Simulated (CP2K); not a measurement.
# CH6FNSn (SMILES [CH3][SnH]([NH2])[F]) at PBE0/TZV2P-MOLOPT-PBE0-GTH (core potential)

What is the energy change on altering one bond length of CH6FNSn at PBE0/TZV2P-MOLOPT-PBE0-GTH (core potential)? 

Program for the calculation: CP2K 2026.2.

1 further run of the same task is left out (it didn't finish). Runs told in other sessions of the task aren't counted.

**1. The molecule**

CH6FNSn: 10 atoms, total charge 0, spin state singlet. SMILES: `[CH3][SnH]([NH2])[F]`. The shape is that of a PBE0-D4/def2-TZVP optimisation. This is one conformer, not always the lowest.

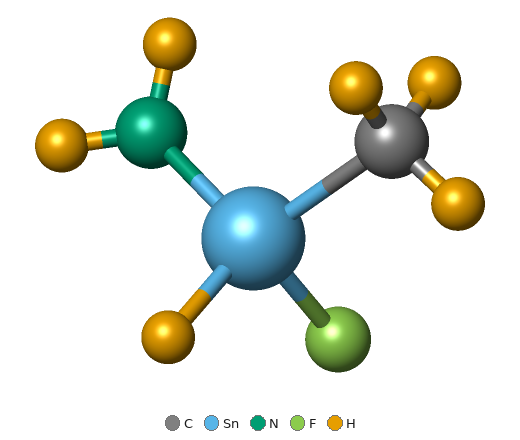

The structure, seen from a chosen angle (carbon grey, tin blue, nitrogen teal, fluorine green, hydrogen amber).

**2. The energy at PBE0/TZV2P-MOLOPT-PBE0-GTH (core potential)**

Contents of molecule.xyz:

```xyz
10

C     -1.023300     1.186900     0.305600
Sn    -0.012600    -0.424100    -0.632800
N      1.522200    -1.085200     0.465800
F     -1.308600    -1.855400    -0.593400
H     -1.191500     0.935400     1.352900
H     -0.432400     2.100700     0.242800
H     -1.985300     1.342500    -0.181300
H      0.413300    -0.329300    -2.280300
H      1.719700    -0.610700     1.333200
H      2.381600    -1.312000    -0.009700
```

Contents of run.inp:

```
&FORCE_EVAL
    METHOD Quickstep
    &DFT
        BASIS_SET_FILE_NAME BASIS_MOLOPT_UZH
        BASIS_SET_FILE_NAME BASIS_ADMM_UZH
        POTENTIAL_FILE_NAME POTENTIAL_UZH
        &QS
            METHOD GPW
            EPS_DEFAULT 1.0E-10
        &END QS
        &MGRID
            CUTOFF 400
            REL_CUTOFF 50
            NGRIDS 4
        &END MGRID
        ! isolated system
        &POISSON
            PERIODIC NONE
            POISSON_SOLVER MULTIPOLE
        &END POISSON
        &SCF
            SCF_GUESS ATOMIC
            EPS_SCF 1.0E-06
            MAX_SCF 50
            &OT
                MINIMIZER DIIS
                PRECONDITIONER FULL_ALL
            &END OT
            &OUTER_SCF
                EPS_SCF 1.0E-06
                MAX_SCF 5
            &END OUTER_SCF
        &END SCF
        ! exchange and correlation
        &XC
            &XC_FUNCTIONAL
                &PBE
                    SCALE_X 0.75
                    SCALE_C 1.0
                &END PBE
            &END XC_FUNCTIONAL
            &HF
                FRACTION 0.25
                &SCREENING
                    EPS_SCHWARZ 1.0E-09
                &END SCREENING
                &MEMORY
                    MAX_MEMORY 1050
                &END MEMORY
            &END HF
        &END XC
        &AUXILIARY_DENSITY_MATRIX_METHOD
            ADMM_TYPE ADMMS
            EXCH_CORRECTION_FUNC PBEX
        &END AUXILIARY_DENSITY_MATRIX_METHOD
        &PRINT
            &MOMENTS
                PERIODIC F
                REFERENCE COM
                MAX_MOMENT 1
            &END MOMENTS
            &MO_CUBES
                NLUMO 5
                NHOMO -1
                WRITE_CUBE F
            &END MO_CUBES
            &HIRSHFELD OFF
            &END HIRSHFELD
        &END PRINT
    &END DFT
    ! atoms, cell and kinds
    &SUBSYS
        &CELL
            ABC 11.4 11 10.6
            PERIODIC NONE
        &END CELL
        &TOPOLOGY
            COORD_FILE_NAME molecule.xyz
            COORD_FILE_FORMAT XYZ
            &CENTER_COORDINATES
            &END CENTER_COORDINATES
        &END TOPOLOGY
        &KIND C
            BASIS_SET ORB TZV2P-MOLOPT-PBE0-GTH-q4
            BASIS_SET AUX_FIT admm-tzp-q4
            POTENTIAL GTH-PBE0-q4
        &END KIND
        &KIND Sn
            BASIS_SET ORB TZV2P-MOLOPT-PBE0-GTH-q4
            BASIS_SET AUX_FIT admm-tzp-q4
            POTENTIAL GTH-PBE0-q4
        &END KIND
        &KIND N
            BASIS_SET ORB TZV2P-MOLOPT-PBE0-GTH-q5
            BASIS_SET AUX_FIT admm-tzp-q5
            POTENTIAL GTH-PBE0-q5
        &END KIND
        &KIND F
            BASIS_SET ORB TZV2P-MOLOPT-PBE0-GTH-q7
            BASIS_SET AUX_FIT admm-tzp-q7
            POTENTIAL GTH-PBE0-q7
        &END KIND
        &KIND H
            BASIS_SET ORB TZV2P-MOLOPT-PBE0-GTH-q1
            BASIS_SET AUX_FIT admm-tzp-q1
            POTENTIAL GTH-PBE0-q1
        &END KIND
    &END SUBSYS
&END FORCE_EVAL

&GLOBAL
    PROJECT run
    RUN_TYPE ENERGY
    PRINT_LEVEL MEDIUM
&END GLOBAL
```

Launch:

```sh
$ OMP_NUM_THREADS=1 cp2k.psmp -i run.inp > run.out 2>&1
```

What it wrote:

```text
CP2K| version string:                                       CP2K version 2026.2
[...]
 GLOBAL| Method name                                                        CP2K
[...]
 GLOBAL| Run type                                                         ENERGY
[...]
 DFT| Spin restricted Kohn-Sham (RKS) calculation                            RKS
 DFT| Multiplicity                                                             1
[...]
 DFT| Charge                                                                   0
[...]
 FUNCTIONAL| PBE:
 QS| Method:                                                                 GPW
[...]
 QS| Density cutoff [a.u.]:                                                200.0
[...]
 QS| Relative density cutoff [a.u.]:                                        25.0
[...]
                             - Atoms:                                         10
[...]
                             - Spherical basis functions:                    200
[...]
 Number of electrons:                                                         26
[...]
     1 OT DIIS     0.15E+00    6.4     0.17222168       -43.0121179861 -4.30E+01
[...]
    43 OT DIIS     0.15E+00    3.8     0.00000096       -46.8851961913 -3.75E-10
  *** SCF run converged in    43 steps ***
[...]
  Overlap energy of the core charge distribution:               0.00000196301445
  Self energy of the core charge distribution:               -119.62488661553526
  Core Hamiltonian energy:                                     34.18621346343053
  Hartree energy:                                              50.67213852531633
  Exchange-correlation energy:                                 -9.32794363842800
  Hartree-Fock Exchange energy:                                -2.79071988914097
  Total energy:                                               -46.88519619134292
[...]
                     Mulliken Population Analysis
 #  Atom  Element  Kind  Atomic population                           Net charge
       1     C        1          4.373058                             -0.373058
       2     Sn       2          2.872718                              1.127282
       3     N        3          5.525213                             -0.525213
       4     F        4          7.599355                             -0.599355
       5     H        5          0.919050                              0.080950
       6     H        5          0.925493                              0.074507
       7     H        5          0.917068                              0.082932
       8     H        5          1.063150                             -0.063150
       9     H        5          0.903833                              0.096167
      10     H        5          0.901063                              0.098937
 # Total charge                             26.000000                 -0.000000
[...]
  Dipole moment [Debye]
    X=  0.2115621E+01 Y=  0.3459062E+01 Z=  0.1996070E+00  Total=      4.0596554
[...]
 WARNING : did not converge in ot_eigensolver
 number of iterations          299  exceeded maximum
 current gradient / target gradient   8.3472494064196960E-004  /    1.0000000000000001E-005
[...]
 HOMO - LUMO gap [eV] :    7.718483
 ENERGY| Total FORCE_EVAL ( QS ) energy [hartree]            -46.885196191342921
[...]
```

It took 2.8 min on 1 thread of Arm Neoverse V1, shared host; peak memory 1.2 GiB.

**3. The distorted shape, same level**

Contents of calc.inp:

```
&GLOBAL
  PROJECT_NAME calc
  RUN_TYPE ENERGY
  PRINT_LEVEL MEDIUM
&END
&FORCE_EVAL
  METHOD QS
  &DFT
    BASIS_SET_FILE_NAME BASIS_MOLOPT_UZH
    BASIS_SET_FILE_NAME BASIS_ADMM_UZH
    POTENTIAL_FILE_NAME POTENTIAL_UZH
    CHARGE 0
    MULTIPLICITY 1
    &QS
      METHOD GPW
      EPS_DEFAULT 1.0E-10
    &END
    &MGRID
      CUTOFF 400
      REL_CUTOFF 50
      NGRIDS 4
    &END
    &POISSON
      PERIODIC NONE
      POISSON_SOLVER MULTIPOLE
    &END
    &SCF
      SCF_GUESS ATOMIC
      EPS_SCF 1.0E-06
      MAX_SCF 100
      ADDED_MOS 3
      &DIAGONALIZATION
        ALGORITHM STANDARD
      &END
      &MIXING
        METHOD DIRECT_P_MIXING
        ALPHA 0.4
      &END
    &END
    &XC
      &XC_FUNCTIONAL
        &PBE
          SCALE_X 0.75
          SCALE_C 1.0
        &END
      &END
      &HF
        FRACTION 0.25
        &SCREENING
          EPS_SCHWARZ 1.0E-09
          SCREEN_ON_INITIAL_P F
        &END
        &INTERACTION_POTENTIAL
          POTENTIAL_TYPE COULOMB
        &END
        &MEMORY
          MAX_MEMORY 1050
        &END
      &END
    &END
    &AUXILIARY_DENSITY_MATRIX_METHOD
      ADMM_TYPE ADMMS
      EXCH_CORRECTION_FUNC PBEX
    &END
    &PRINT
      &MOMENTS
        PERIODIC F
        REFERENCE COM
        MAX_MOMENT 1
      &END
      &MO ON
        ENERGIES T
        OCCUPATION_NUMBERS T
        NDIGITS 6
        &EACH
          QS_SCF 0
        &END
        ADD_LAST NUMERIC
      &END
      &HIRSHFELD OFF
      &END
    &END
  &END
  &SUBSYS
    &CELL
      ABC [angstrom] 11.4 11 12
      PERIODIC NONE
    &END
    &COORD
      C     -1.364011     1.111062     1.623564
      Sn    -0.353311    -0.499938     0.685164
      N      1.181489    -1.161038     1.783764
      F     -1.649311    -1.931238     0.724564
      H     -1.532211     0.859562     2.670864
      H     -0.773111     2.024862     1.560764
      H     -2.326011     1.266662     1.136664
      H      0.413300    -0.329300    -2.280300
      H      1.378989    -0.686538     2.651164
      H      2.040889    -1.387838     1.308264
    &END
    &TOPOLOGY
      &CENTER_COORDINATES
      &END
    &END
    &KIND C
      BASIS_SET ORB TZV2P-MOLOPT-PBE0-GTH-q4
      BASIS_SET AUX_FIT admm-tzp-q4
      POTENTIAL GTH-PBE0-q4
    &END
    &KIND Sn
      BASIS_SET ORB TZV2P-MOLOPT-PBE0-GTH-q4
      BASIS_SET AUX_FIT admm-tzp-q4
      POTENTIAL GTH-PBE0-q4
    &END
    &KIND N
      BASIS_SET ORB TZV2P-MOLOPT-PBE0-GTH-q5
      BASIS_SET AUX_FIT admm-tzp-q5
      POTENTIAL GTH-PBE0-q5
    &END
    &KIND F
      BASIS_SET ORB TZV2P-MOLOPT-PBE0-GTH-q7
      BASIS_SET AUX_FIT admm-tzp-q7
      POTENTIAL GTH-PBE0-q7
    &END
    &KIND H
      BASIS_SET ORB TZV2P-MOLOPT-PBE0-GTH-q1
      BASIS_SET AUX_FIT admm-tzp-q1
      POTENTIAL GTH-PBE0-q1
    &END
  &END
&END
```

Launch:

```sh
$ OMP_NUM_THREADS=1 cp2k.psmp calc.inp > calc.out
```

What it wrote, shortened:

```text
CP2K| version string:                                       CP2K version 2026.2
[...]
 GLOBAL| Method name                                                        CP2K
[...]
 GLOBAL| Run type                                                         ENERGY
[...]
 DFT| Spin restricted Kohn-Sham (RKS) calculation                            RKS
 DFT| Multiplicity                                                             1
[...]
 DFT| Charge                                                                   0
[...]
 FUNCTIONAL| PBE:
 QS| Method:                                                                 GPW
[...]
 QS| Density cutoff [a.u.]:                                                200.0
[...]
 QS| Relative density cutoff [a.u.]:                                        25.0
[...]
                             - Atoms:                                         10
[...]
                             - Spherical basis functions:                    200
[...]
 Number of electrons:                                                         26
[...]
     1 P_Mix/Diag. 0.40E+00    7.1     4.06711247       -43.2414204690 -4.32E+01
[...]
    18 DIIS/Diag.  0.38E-05    4.5     0.00000078       -46.7692082507  1.04E-12
  *** SCF run converged in    18 steps ***
[...]
  Overlap energy of the core charge distribution:               0.00000147408676
  Self energy of the core charge distribution:               -119.62488661553526
  Core Hamiltonian energy:                                     33.96900703490333
  Hartree energy:                                              50.86184429334121
  Exchange-correlation energy:                                 -9.22802732201521
  Hartree-Fock Exchange energy:                                -2.74714711550823
  Total energy:                                               -46.76920825072741
[...]
                     Mulliken Population Analysis
 #  Atom  Element  Kind  Atomic population                           Net charge
       1     C        1          4.348644                             -0.348644
       2     Sn       2          2.987532                              1.012468
       3     N        3          5.493380                             -0.493380
[...]
  Dipole moment [Debye]
    X=  0.1571514E+01 Y=  0.3309489E+01 Z=  0.2427311E+01  Total=      4.3947933
 ENERGY| Total FORCE_EVAL ( QS ) energy [hartree]            -46.769208250727409
[...]
```

It took 87 s on 1 thread of Arm Neoverse V1, shared host; peak memory 1.4 GiB.

**4. Outcome**

Level: PBE0/TZV2P-MOLOPT-PBE0-GTH (core potential).

| quantity | value |
| --- | --- |
| first shape: total energy | -46.88520 Eh |
| first shape: dipole moment | 4.06 D |
| first shape: HOMO energy | -7.45 eV |
| first shape: LUMO energy | 0.27 eV |
| first shape: HOMO–LUMO gap | 7.72 eV |
| distorted shape: total energy | -46.76921 Eh |
| distorted shape: dipole moment | 4.39 D |
| distorted shape: HOMO energy | -6.84 eV |
| distorted shape: LUMO energy | -3.41 eV |
| distorted shape: HOMO–LUMO gap | 3.44 eV |
| energy change with the Sn2–H8 bond stretched from 1.704 to 3.068 Å | 3.156 eV |

In words: One bond (distorted shape) is far stretched, which a spin-restricted single reference describes badly; a broken-symmetry solution may lie lower. With the Sn2–H8 bond stretched from 1.704 to 3.068 Å the energy rises by 3.16 eV (305 kJ/mol). A restricted reference can't describe the breaking bond well at this length.
